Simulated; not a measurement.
## Sc3BC (built on the sites of a database entry of Sc3InC): a soft mode frozen in

Which phase does Sc3BC (built on the sites of a database entry of Sc3InC) fall into along its unstable mode, and how much energy does it gain?

Calculated with an electronic-structure code; DFT LDA, scalar-relativistic, plane waves, PAW.

The structure was built from a prototype and need not be the compound's stable phase.

**1. The structure**

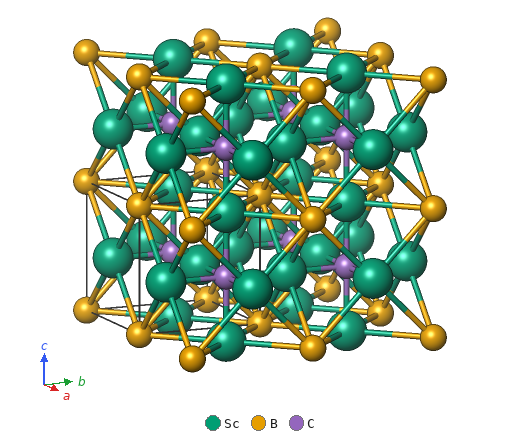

The cell as given, slightly off an axis (scandium teal, boron orange, carbon purple). 2×2×2 cells are drawn. Some periodic images of atoms are drawn too.

**2. Response at finite wavevector**

The cell comes from relaxations at this level that are not shown. Stability and thermal properties need the whole zone. Linear response on a 4×4×4 q mesh gives force constants as far as a supercell of that size would.

File input.yaml:

```yaml
crystal:
  lattice:
    - [4.2666960729, 0.0, 0.0]
    - [0.0, 4.2666960729, 0.0]
    - [0.0, 0.0, 4.2666960729]
  atoms:
    - { symbol: Sc, position: [0.5, 0.0, 0.5] }
    - { symbol: Sc, position: [0.0, 0.5, 0.5] }
    - { symbol: Sc, position: [0.5, 0.5, 0.0] }
    - { symbol: B, position: [0.0, 0.0, 0.0] }
    - { symbol: C, position: [0.5, 0.5, 0.5] }
kpoints:
  mp_grid: { grid: [8, 8, 8] }
hamiltonian:
  xc: lda
scf:
  occupations: { method: methfessel_paxton, width: 0.2 }
output:
  eigenvalues: true
phonons:
  method: dfpt
  qmesh: [4, 4, 4]
  temperatures: { t_max: 1000, t_step: 50 }
  qpath:
    path:
      - [[0.0, 0.0, 0.0], [0.0, 0.5, 0.0], [0.5, 0.5, 0.0], [0.0, 0.0, 0.0], [0.5, 0.5, 0.5], [0.0, 0.5, 0.0]]
      - [[0.5, 0.5, 0.5], [0.5, 0.5, 0.0]]
    npoints: 10
```

Started as:

```sh
> dft run input.yaml --threads 8 --pin off --max-ram 14336MiB --backend cpu --events-out ev --progress --plain --runs-dir out
```

Numbers of over 12 decimals in the logs are rounded to 6 here.

What it wrote:

```text
Engine: dft, x86_64-unknown-linux-gnu
Pseudopotentials: kind: paw
Pseudopotential: Sc, paw, valence charge 11, recommended cutoff 420 eV (normal), Sc.paw
Pseudopotential: B, paw, valence charge 3, recommended cutoff 420 eV (normal), B.paw
Pseudopotential: C, paw, valence charge 4, recommended cutoff 420 eV (normal), C.paw
Functional definition: SPW92
  exchange = slater_x
  correlation = pw_c
Crystal: 5 atoms, lattice volume = 77.674 Å³
Basis set: ecut = 420 eV, 1503 PW (Γ), exchange–correlation on 60×60×60 points (8 copies of the dense FFT grid, shifted against one another)
Bands: 25, of which v1, the nominal top of the filled ones, is band 20 counted from 1 (19 counted from 0)
Symmetry: 48 space group operations
k-points: 35 of 512
Non-local potential: Sc, projectors of the file, l = 0: 3, l = 1: 2, l = 2: 3, l = 3: 1
Non-local potential: B, projectors of the file, l = 0: 2, l = 1: 2, l = 2: 1
Non-local potential: C, projectors of the file, l = 0: 2, l = 1: 2, l = 2: 1
PAW form: soft (Blöchl's): semilocal exchange-correlation on the pseudo side does not see the compensation charge
PAW frozen core: Sc, regenerated for the run's functional, and the local potential with it (the file was generated under x = pbe(κ = 0.804, μ = 0.219515), c = pbe(β = 0.066725))
PAW frozen core: B, regenerated for the run's functional, and the local potential with it (the file was generated under x = pbe(κ = 0.804, μ = 0.219515), c = pbe(β = 0.066725))
PAW frozen core: C, regenerated for the run's functional, and the local potential with it (the file was generated under x = pbe(κ = 0.804, μ = 0.219515), c = pbe(β = 0.066725))
PAW one-centre angular grid: Sc, 590 points (default); XC on 64 Gauss nodes
PAW one-centre angular grid: B, 110 points (default); XC on 64 Gauss nodes
PAW one-centre angular grid: C, 110 points (default); XC on 64 Gauss nodes
Initial density: superposition of atomic densities (neutral atoms: chi_scale 0, normalization atom), corrected by the library's trained network
Initial wavefunctions: pseudopotential atomic-orbital guess
Functional: x = slater, c = lda
SCF iter   1: F=—  HF=-6660.663934 eV  |F-HF|=—  |Δ(HF+E_count)|=         —  Δρ=1.06e-2  dr2=1.77e-1  ethr=1.77e-3  ⟨swp⟩=4.1  Hψ=3513  notcnv=0
preconditioner: auto → Kerker (q_TF=auto, 2.443 Å⁻¹)  [metal: Δε(μ)=0.050 eV  Ē_g=4.830 eV  σ=0.200 eV  W_gap=0.21  n_scr=18 (ndim 8)  ℏωp=16.9 eV  f_vac=0.000  D(μ)=0.63/eV (n_scr^D=0)]
SCF iter   2: F=—  HF=-6660.628186 eV  |F-HF|=—  |Δ(HF+E_count)|=   3.57e-2  S|Δr|=    0.00e0  Δρ=4.81e-3  dr2=3.05e-2  ethr=4.43e-4  ⟨swp⟩=2.0  Hψ=1330  notcnv=0
SCF iter   3: F=—  HF=-6660.620110 eV  |F-HF|=—  |Δ(HF+E_count)|=   8.08e-3  S|Δr|=    0.00e0  Δρ=1.99e-3  dr2=5.42e-3  ethr=7.62e-5  ⟨swp⟩=2.1  Hψ=1016  notcnv=0
SCF iter   4: F=—  HF=-6660.618364 eV  |F-HF|=—  |Δ(HF+E_count)|=   1.75e-3  S|Δr|=    0.00e0  Δρ=5.50e-4  dr2=4.18e-4  ethr=1.35e-5  ⟨swp⟩=2.0  Hψ=1086  notcnv=0
SCF iter   5: F=—  HF=-6660.618245 eV  |F-HF|=—  |Δ(HF+E_count)|=   1.19e-4  S|Δr|=    0.00e0  Δρ=1.94e-4  dr2=2.64e-5  ethr=1.04e-6  ⟨swp⟩=2.3  Hψ=1177  notcnv=0
SCF iter   6: F=—  HF=-6660.618243 eV  |F-HF|=—  |Δ(HF+E_count)|=   1.42e-6  S|Δr|=    0.00e0  Δρ=3.55e-5  dr2=1.13e-6  ethr=6.60e-8  ⟨swp⟩=2.3  Hψ=1089  notcnv=0
SCF iter   7: F=—  HF=-6660.618243 eV  |F-HF|=—  |Δ(HF+E_count)|=   8.61e-7  S|Δr|=    0.00e0  Δρ=7.11e-6  dr2=3.30e-8  ethr=2.83e-9  ⟨swp⟩=2.0  Hψ=1105  notcnv=0  defer=1
SCF iter   8: F=—  HF=-6660.618243 eV  |F-HF|=—  |Δ(HF+E_count)|=   2.99e-9  S|Δr|=    0.00e0  Δρ=1.30e-6  dr2=1.37e-9  ethr=8.25e-11  ⟨swp⟩=2.0  Hψ=1079  notcnv=0  defer=1
SCF iter   9: F=—  HF=-6660.618243 eV  |F-HF|=—  |Δ(HF+E_count)|=  1.56e-10  S|Δr|=    0.00e0  Δρ=1.42e-7  dr2=1.59e-11  ethr=3.43e-12  ⟨swp⟩=2.0  Hψ=1125  notcnv=0  defer=1
SCF iter  10: F=-6660.618243 eV  HF=-6660.618243 eV  |F-HF|=0.00e0  |Δ(HF+E_count)|=  9.09e-13  S|Δr|=    0.00e0  Δρ=4.39e-8  dr2=1.36e-12  ethr=1.00e-12  ⟨swp⟩=7.0  Hψ=3336  notcnv=0
SCF 1 converged in 10 iterations: F = -6660.618243 eV  dr2 = 1.36e-12
  greatest PAW one-centre occupation: 0.998 electrons in one spin orbital (limit 2), on the Sc atom at site 1 (counted from 0), in its partial waves of l = 0
Initial density: read from a saved state, or passed on in memory by an earlier SCF of this step, an earlier step, the calling program or the single point that the run made first
[...]
eigensolver tolerance schedule: the retry pair's looser diagonalisation over-reported the residual by 1297634.89 of it (diagonalisation noise at an unbounded share of the residual, at the tolerance the schedule requests for it); recorded, not acted on — ethr = c·dr2/N_el stays at c = 1.0e-1
preconditioner: auto → Kerker (q_TF=auto, 2.443 Å⁻¹)  [metal: Δε(μ)=0.049 eV  Ē_g=4.877 eV  σ=0.200 eV  W_gap=0.20  n_scr=18 (ndim 8)  ℏωp=16.9 eV  f_vac=0.000  D(μ)=0.64/eV (n_scr^D=0)]
SCF iter   2: F=—  HF=-6660.618243 eV  |F-HF|=—  |Δ(HF+E_count)|=   1.64e-6  S|Δr|=    0.00e0  Δρ=3.90e-8  dr2=1.37e-12  ethr=1.00e-12  ⟨swp⟩=4.3  Hψ=2692  notcnv=0
SCF iter   3: F=-6660.618243 eV  HF=-6660.618243 eV  |F-HF|=2.73e-12  |Δ(HF+E_count)|=    0.00e0  S|Δr|=    0.00e0  Δρ=2.92e-8  dr2=7.11e-13  ethr=1.00e-12  ⟨swp⟩=1.0  Hψ=1897  notcnv=0
SCF 2 converged in 3 iterations: F = -6660.618243 eV  dr2 = 7.11e-13
  greatest PAW one-centre occupation: 0.998 electrons in one spin orbital (limit 2), on the Sc atom at site 2 (counted from 0), in its partial waves of l = 0
k-points: 75 of 512 (irreducible under 8 space group operations, time reversal used)
iter 1 solved again at ethr=2.47e-7 eV; its pass at ethr=3.10e-3 eV (dr2=9.89e-5 eV) is discarded
SCF iter   1: F=—  HF=-6660.619798 eV  |F-HF|=—  |Δ(HF+E_count)|=         —  Δρ=2.41e-4  dr2=1.29e-4  ethr=2.47e-7  ⟨swp⟩=2.0  Hψ=11089  notcnv=0  defer=214
preconditioner: auto → Resta (q_TF=auto, 2.443 Å⁻¹)  ε∞=12.9  [insulator: Δε(μ)=0.000 eV  Ē_g=4.878 eV  n_scr=18 (ndim 8)  ℏωp=16.9 eV  f_vac=0.000  ε∞_Penn≈12.9]
SCF iter   2: F=—  HF=-6660.619775 eV  |F-HF|=—  |Δ(HF+E_count)|=   2.32e-5  Δρ=8.87e-5  dr2=1.24e-5  ethr=2.47e-7  ⟨swp⟩=2.0  Hψ=2376  notcnv=0  defer=129
SCF iter   3: F=—  HF=-6660.619775 eV  |F-HF|=—  |Δ(HF+E_count)|=   3.02e-7  Δρ=4.35e-5  dr2=1.81e-6  ethr=3.09e-8  ⟨swp⟩=2.0  Hψ=2162  notcnv=0  defer=72
SCF iter   4: F=—  HF=-6660.619772 eV  |F-HF|=—  |Δ(HF+E_count)|=   2.99e-6  Δρ=7.07e-6  dr2=4.48e-8  ethr=4.53e-9  ⟨swp⟩=2.0  Hψ=2297  notcnv=0  defer=70
SCF iter   5: F=—  HF=-6660.619772 eV  |F-HF|=—  |Δ(HF+E_count)|=   8.37e-9  Δρ=2.69e-6  dr2=4.83e-9  ethr=1.12e-10  ⟨swp⟩=2.0  Hψ=2407  notcnv=0  defer=70
[...]
NSCF: frozen V_eff on 51 k-points
NSCF: frozen V_eff on 35 k-points
[...]
DFPT response loops at q = (0, 0, 0) (fractional): preconditioner auto → Kerker (q_TF=auto, 2.443 Å⁻¹) (partly filled bands, converged f_vac=0.000); β = 1.00, the filter's whole step (`scf.mixing.beta` (0.50) is not read by the response loops under this deck's `scf.mixing.preconditioner`; to damp them name `kerker` or `kerker_dos`, under which they read `scf.mixing.beta`, and type it under 1.00, their step now; both keys bind the ground state too); Broyden in place of MSR1
NSCF: frozen V_eff on 400 k-points
DFPT response loops at q = (0, 0, 0.25) (fractional): mixed as the last ones told, above
NSCF: frozen V_eff on 250 k-points
DFPT response loops at q = (0, 0, -0.5) (fractional): mixed as the last ones told, above
NSCF: frozen V_eff on 640 k-points
DFPT response loops at q = (0, 0.25, 0.25) (fractional): mixed as the last ones told, above
NSCF: frozen V_eff on 400 k-points
DFPT response loops at q = (0, 0.25, -0.5) (fractional): mixed as the last ones told, above
NSCF: frozen V_eff on 250 k-points
DFPT response loops at q = (0, -0.5, -0.5) (fractional): mixed as the last ones told, above
NSCF: frozen V_eff on 1024 k-points
DFPT response loops at q = (0.25, 0.25, 0.25) (fractional): mixed as the last ones told, above
NSCF: frozen V_eff on 640 k-points
DFPT response loops at q = (0.25, 0.25, -0.5) (fractional): mixed as the last ones told, above
NSCF: frozen V_eff on 400 k-points
DFPT response loops at q = (0.25, -0.5, -0.5) (fractional): mixed as the last ones told, above
NSCF: frozen V_eff on 250 k-points
DFPT response loops at q = (-0.5, -0.5, -0.5) (fractional): mixed as the last ones told, above
SCF converged after 10 iterations
Stability not checked: this state was not tested for a lower state beside it, because cold or Methfessel-Paxton smearing, or corrected tetrahedra, fill the levels in a way that the test cannot read (fill_not_monotonic; see scf.lower_state_search)
Free energy (F): -6660.618243 eV
Harris-Foulkes:  -6660.618243 eV  (|F-HF|=0.00e0)
Internal energy: -6660.627026 eV  (E = F + TS)
E sigma→0 (E₀):  -6660.620439 eV
Entropy (-TS):   0.008784 eV (1.757 meV/atom)
Fermi energy:    9.779265 eV
Step filling:    the computed levels leave a gap of 0.0000 eV = 0.0 smearing widths at the electron count; against every level under it full and every level over it empty, smearing changes F+E_penalty+E_count by +1.557 meV and its σ→0 estimate by -0.639 meV
--- Per-component energies (eV) ---
  E_band       = -431.566080
  E_kinetic    = 921.720043
  E_local      = -2706.261080  (includes V_loc(G=0)·N_el)
  E_nonlocal   = 297.325952
  E_hartree    = 950.819990
  E_xc         = -390.927426
  E_vxc        = -485.562154  (∫ρ·V_xc dr)
  E_paw        = -2893.184029  (= ΣΔE_a)
  E_vpaw       = -360.428831  (= ΣTr[D̂ρ^β])
  E_aug_tail   = 0.000028  (compensation charges beyond the density's cutoff)
  E_ewald      = -2841.143940
  E_core_change = 1.023435  (= ΣΔE_core)
  E_smearing   = 0.008784  (= −TS)
  E_closure    = 0.000000  (closes the sum)
  Σ components = -6660.618243   (vs F -6660.618243, Δ=0.00e0)
--- Band table (eV; the first three rows and the last of 35) ---
  k-point 0: bands = [... 16 lower, 9.2150, 9.7001, 9.7001, 9.7695, 9.7695, 9.7695, 11.8591, 11.8591, ... 1 higher]
  k-point 1: bands = [... 16 lower, 9.0851, 9.7157, 9.7355, 9.7355, 9.8182, 9.8377, 11.4624, 11.9762, ... 1 higher]
  k-point 2: bands = [... 16 lower, 8.8466, 9.0017, 9.6110, 9.6110, 9.9465, 10.2198, 11.4436, 12.2906, ... 1 higher]
  k-point 34: bands = [... 16 lower, 5.8338, 9.3752, 9.3752, 9.3752, 11.6671, 11.6671, 11.6671, 11.8513, ... 1 higher]
--- Phonons (Γ-DFPT): 4 representative perturbations + reference (Σ response iterations 12) ---
  ASR residual: 3.194e-5 → 0.000e0 eV/Å²; symmetrization residual: 1.315e-6 eV/Å²
  ASR residual per site (eV/Å²): 1.63e-5 1.63e-5 1.63e-5 1.96e-5 3.19e-5
  Γ frequencies (cm⁻¹): -126.69 -126.69 -126.69 0.00 0.00 0.00 114.26 114.26 114.26 329.53 329.53 329.53 547.39 547.39 547.39
--- Phonons (arbitrary-q DFPT): 10 irreducible q on the 4×4×4 mesh ---
  q = [0.0000, 0.0000, 0.0000] (star 1, of the zone-centre solve; hermiticity 1.38e-7, symmetrization 6.81e-13): -126.69 -126.69 -126.69 -0.00 -0.00 0.00 114.26 114.26 114.26 329.53 329.53 329.53 547.39 547.39 547.39
  q = [0.0000, 0.0000, 0.2500] (star 6, 9 solved perturbations in 1560 linear systems a pass and spin channel, the states on 200 of 512 k-point pairs; hermiticity 3.42e-7, symmetrization 4.03e-13): -94.05 -94.05 81.03 81.03 112.85 130.65 130.65 146.53 191.15 310.60 310.60 365.78 570.62 570.62 635.52
  q = [0.0000, 0.0000, -0.5000] (star 3, 9 solved perturbations in 975 linear systems a pass and spin channel, the states on 125 of 512 k-point pairs; hermiticity 1.36e-7, symmetrization 1.93e-13): -41.00 -41.00 83.33 83.33 114.07 184.73 184.73 187.37 233.41 280.85 280.85 407.33 587.30 587.30 666.17
  q = [0.0000, 0.2500, 0.2500] (star 12, 9 solved perturbations in 2460 linear systems a pass and spin channel, the states on 320 of 512 k-point pairs; hermiticity 2.73e-7, symmetrization 3.61e-14): -73.05 -47.99 67.49 98.90 124.44 126.87 178.41 200.35 219.39 294.63 338.63 374.77 579.24 610.75 642.68
  q = [0.0000, 0.2500, -0.5000] (star 12, 15 solved perturbations on 200 of 512 k-point pairs; hermiticity 2.08e-7, symmetrization 6.72e-15): -86.86 47.75 74.59 88.28 108.67 173.58 220.17 229.15 239.96 269.93 334.42 416.58 588.93 622.27 660.49
  q = [0.0000, -0.5000, -0.5000] (star 3, 9 solved perturbations in 975 linear systems a pass and spin channel, the states on 125 of 512 k-point pairs; hermiticity 1.37e-7, symmetrization 3.06e-14): -131.21 49.07 49.07 136.88 136.88 139.96 244.39 244.39 253.81 267.92 352.69 448.91 592.30 652.67 652.67
  q = [0.2500, 0.2500, 0.2500] (star 8, 4 solved perturbations in 1376 linear systems a pass and spin channel, the states on 512 of 512 k-point pairs; hermiticity 3.41e-7, symmetrization 1.34e-13): -59.79 -59.79 21.18 72.35 72.35 168.78 227.75 227.75 233.22 332.66 332.66 387.78 614.22 614.22 649.16
  q = [0.2500, 0.2500, -0.5000] (star 12, 9 solved perturbations in 2460 linear systems a pass and spin channel, the states on 320 of 512 k-point pairs; hermiticity 1.49e-7, symmetrization 1.53e-13): -87.47 -79.05 -19.96 30.29 107.28 147.24 251.06 258.87 265.73 319.64 339.42 426.05 618.03 632.19 658.15
  q = [0.2500, -0.5000, -0.5000] (star 6, 9 solved perturbations in 1560 linear systems a pass and spin channel, the states on 200 of 512 k-point pairs; hermiticity 1.60e-7, symmetrization 5.28e-14): -128.80 -86.06 -86.06 92.10 92.10 96.64 279.29 279.29 288.57 322.33 354.82 455.79 626.87 653.92 653.92
  q = [-0.5000, -0.5000, -0.5000] (star 1, 4 solved perturbations in 350 linear systems a pass and spin channel, the states on 125 of 512 k-point pairs; hermiticity 1.32e-7, symmetrization 3.34e-13): -129.27 -129.27 -129.27 46.30 46.30 46.30 303.79 303.79 303.79 356.75 356.75 482.42 653.92 653.92 653.92
  sum rule: each row above includes the acoustic sum rule's correction from the zone centre's row sums; it moved no ω² by more than (0.85 cm⁻¹)²
  mesh force constants: q→R imaginary residual 3.40e-19; ASR residual 3.194e-5 → 0.000e0 eV/Å²; symmetrization residual 1.243e-14 eV/Å²
  interpolated dispersion: 62 rows × 15 modes
  density of states and harmonic sums: on the 16×16×16 q-mesh, interpolated from the force constants of a 4×4×4 supercell (no non-analytic term)
  largest difference from the sums on the solved wave vectors: F 3.74e-2 eV, S 4.92e-5 and C_V 1.22e-5 eV/K
  zero-point energy: 0.246182 eV/cell   skipped modes (ω ≤ 0): 341, of them read as no rigid motion or as one in doubt: 338 (1.987e0 modes/cell left out, lowest -131.21 cm⁻¹)   left out of the sums: 1.33e-1 of the cell's modes: C_V's classical limit lies that fraction below 3 k_B per atom; for a crystal, a wire or a layer, F and S can be off by more, and a phonons.interpolated_qmesh denser along its periods is the remedy for the sampling
```

Elapsed: 4.2 min, on 8 threads of Intel Xeon Platinum 8488C (Sapphire Rapids), shared host; peak memory 2.7 GiB.

The column dr2 measures how far the density is from self-consistency, as an energy; F and HF (Harris–Foulkes) agree once it is small.

Numbers from this step:

| Quantity | Value |
| --- | --- |
| volume per atom | 15.53 Å³ |
| gap on the k-mesh | 0 eV |
| sum-rule residual before enforcement | 3.19e-5 eV/Å² |
| lowest frequency on the path | -131.2 cm⁻¹ |
| point group | m-3m |
| highest frequency on the path or at a solved wavevector | 666.2 cm⁻¹ |
| highest optical mode at the zone centre (no LO-TO term) | 547.4 cm⁻¹ |
| lowest optical zone-centre mode | -126.7 cm⁻¹ |
| lowest mode on the q mesh (acoustic modes at Γ apart) | -131.2 cm⁻¹ |

Frequencies (cm⁻¹) solved at each irreducible wavevector; negative means imaginary. Frequencies by wavevector, by row:

```csv
q in reciprocal lattice units,star,mode 1,mode 2,mode 3,mode 4,mode 13,mode 14,mode 15
0 0 0,1,-126.7,-126.7,-126.7,0,547.4,547.4,547.4
0 0 0.25,6,-94,-94,81,81,570.6,570.6,635.5
0 0 -0.5,3,-41,-41,83.3,83.3,587.3,587.3,666.2
0 0.25 0.25,12,-73,-48,67.5,98.9,579.2,610.8,642.7
0 0.25 -0.5,12,-86.9,47.8,74.6,88.3,588.9,622.3,660.5
0 -0.5 -0.5,3,-131.2,49.1,49.1,136.9,592.3,652.7,652.7
0.25 0.25 0.25,8,-59.8,-59.8,21.2,72.3,614.2,614.2,649.2
0.25 0.25 -0.5,12,-87.5,-79,-20,30.3,618,632.2,658.1
0.25 -0.5 -0.5,6,-128.8,-86.1,-86.1,92.1,626.9,653.9,653.9
-0.5 -0.5 -0.5,1,-129.3,-129.3,-129.3,46.3,653.9,653.9,653.9
```

Interpolated from a 4×4×4 q mesh. The phonon branches at the labelled points (cm⁻¹):

```csv
point,branch 1,branch 2,branch 3,branch 4,branch 12,branch 13,branch 14,branch 15
Γ,-127,-127,-127,0,330,547,547,547
X,-41,-41,83,83,407,587,587,666
M,-131,49,49,137,449,592,653,653
Γ,-127,-127,-127,0,330,547,547,547
R,-129,-129,-129,46,482,654,654,654
X,-41,-41,83,83,407,587,587,666
jump to R,-129,-129,-129,46,482,654,654,654
M,-131,49,49,137,449,592,653,653
```

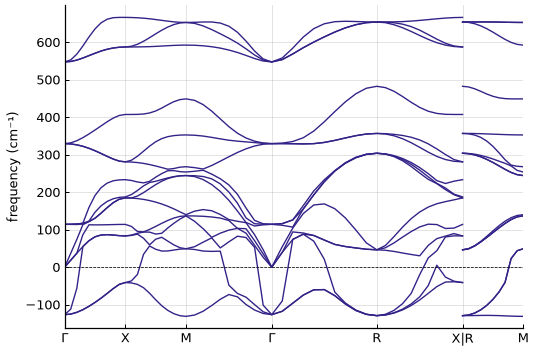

Phonon branches along the path.

Symmetry leaves 10 wavevectors to solve. The lowest mode among them, the acoustic zeros apart, lies at q = (0, -0.5, -0.5) and is imaginary, 131.2i cm⁻¹, so the energy falls along it.

**3. The mode frozen in, largest atomic shift 0 Å**

The mode followed lies at q = (-0.5, -0.5, -0.5) with frequency 129.3i cm⁻¹ and is 3-fold degenerate, one of the unstable modes though not the softest. At small amplitude the distorted cell has space group no. 167 by a symmetry search on the positions. The undistorted cell that holds it gives the zero of energy on the same k mesh.

System of this step: Sc3BC (built on the sites of a database entry of Sc3InC). Symmetry: Pm-3m, No. 221, cubic system. The conventional cell has a = 4.267 Å, b = 4.267 Å, c = 4.267 Å, α = 90.00°, β = 90.00°, γ = 90.00°. Nearest to Sc lie 2 C at 2.13 Å and 8 Sc at 3.02 Å and 4 B at 3.02 Å. B has 12 Sc at 3.02 Å nearest. Nearest to C lie 6 Sc at 2.13 Å. Farther neighbours are not listed.

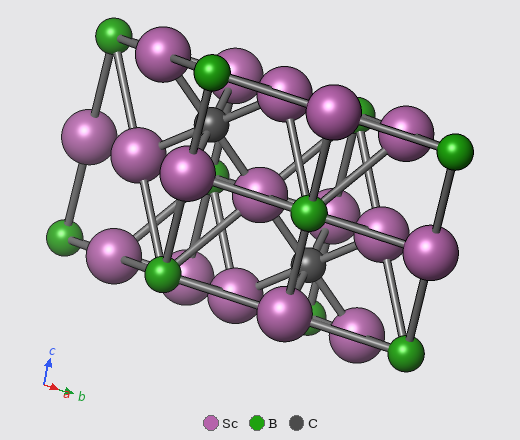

The cell of this step (scandium purple, boron green, carbon dark grey). Some periodic images of atoms are drawn too.

File input.yaml:

```yaml
crystal:
  lattice:
    - [4.2666960729, 4.2666960729, 0.0]
    - [4.2666960729, 0.0, 4.2666960729]
    - [4.2666960729, 0.0, -4.2666960729]
  atoms:
    - { symbol: Sc, position: [0.0, 0.5, 0.0] }
    - { symbol: Sc, position: [0.0, 0.0, 0.5] }
    - { symbol: Sc, position: [0.5, 0.0, 0.5] }
    - { symbol: Sc, position: [0.5, 0.5, 0.0] }
    - { symbol: Sc, position: [0.5, 0.0, 1.0] }
    - { symbol: Sc, position: [0.5, 0.5, 0.5] }
    - { symbol: B, position: [0.0, 0.0, 0.0] }
    - { symbol: B, position: [0.0, 0.5, 0.5] }
    - { symbol: C, position: [0.5, 0.25, 0.75] }
    - { symbol: C, position: [0.5, 0.75, 0.25] }
kpoints:
  mp_grid: { grid: [8, 8, 8] }
hamiltonian:
  xc: lda
scf:
  occupations: { method: methfessel_paxton, width: 0.2 }
output:
  forces: true
  stress: true
  eigenvalues: true
```

What it wrote:

```text
[...]
Crystal: 10 atoms, lattice volume = 155.348 Å³
Basis set: ecut = 420 eV, 3071 PW (Γ)
Bands: 50, of which v1, the nominal top of the filled ones, is band 40 counted from 1 (39 counted from 0)
Symmetry: 96 space group operations
[...]
k-points: 29 of 512
[...]
k-point 0: bands = [... 36 lower, 9.3755, 9.7001, 9.7001, 9.7694, 9.7694, 9.7694, 11.6669, 11.6669, ... 6 higher]
  k-point 1: bands = [... 36 lower, 9.3286, 9.6667, 9.7118, 9.7118, 9.8954, 9.8954, 11.7036, 11.7373, ... 6 higher]
  k-point 2: bands = [... 36 lower, 9.2367, 9.3141, 9.5692, 9.5692, 10.1686, 10.1686, 11.6014, 11.6014, ... 6 higher]
  k-point 28: bands = [... 36 lower, 9.0819, 9.0819, 9.3521, 9.3521, 10.8692, 10.8692, 11.3336, 11.3336, ... 6 higher]
[key lines of the parts left out:]
SCF converged after 7 iterations
Free energy (F): -13321.238004 eV
Fermi energy:    9.777854 eV
P = ⅓ Tr σ = -0.0173 GPa (-0.173 kbar)
```

Run time: 1.7 s. Hardware: 8 threads; peak memory 0.84 GiB; 12 s of CPU time.

This step gave:

```yaml
pressure: -0.01727 GPa
energy_from_the_undistorted_cell: 0 meV/atom
```

The run ends at a pressure of -0.02 GPa.

(Continued in part 2 of 2.)

[Logs are printed without paths, hosts, clocks, repeated set-up lines and the standing remarks that a program may print on its own settings, such as how far it seeks lower states.]

[Hosts, paths, dates, database ids (printed as entryN), source tags and the programs' standing remarks are cut or masked in the printed files.]
